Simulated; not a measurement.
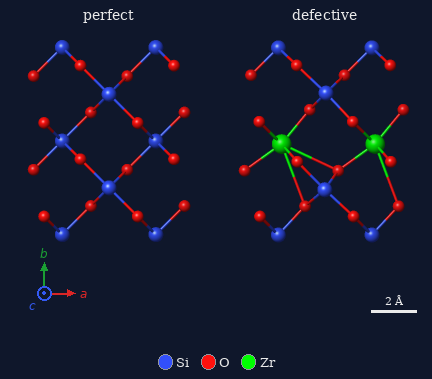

Left: perfect SiO2. Right: the same region with a pair of point defects, after relaxing the atoms in a supercell of 72 sites. The picture is a ball-and-stick view of the atoms within 4.7 Å of one point, in a slice 5.0 Å thick across the line of sight, seen along the c axis.

Method: DFT, PBEsol, PAW, plane waves. Settings: plane-wave cutoff 420 eV; k-point mesh 1 × 1 × 1; mesh shifted by (0.25, 0.25, 0.25); no spin polarisation. Fermi-Dirac smearing of 0.01 eV. The axes drawn are those of the host's conventional cell.

Which defect is it?

Two silicon atoms are replaced by zirconium, the two sites 4.2 Å apart.

The charge state of the cell is 0.

What does the relaxation do around it?

One site: in the host the Si atom has 6 O at 1.77 to 1.82 Å; the Zr atom ends with 6 O at 1.93 to 2.05 Å. The other site: in the host the Si atom has 6 O at 1.77 to 1.82 Å; the Zr atom ends with 6 O at 1.93 to 2.05 Å. Of the host's atoms, an oxygen atom moves furthest from its site, by 0.30 Å. The Zr atom itself moves about 0.20 Å from where it was put, the exact value depending on how a shift of the host is counted. The Zr atom itself moves about 0.20 Å from where it was put, the exact value depending on how a shift of the host is counted.

Limits of the set-up: the periodic images lie only 8.0 Å apart, so the values are limited by the cell's size.

Time and hardware: the PBEsol relaxation behind this (72 atoms in its input) needed 36 s of wall time on 7 threads of Arm Neoverse V2. The command was `dft run in.yaml --threads 7 --pin off --max-ram 13300MiB --runs-dir r --events-out ev --progress --plain`. The machine was shared with other jobs. The program was a development build.
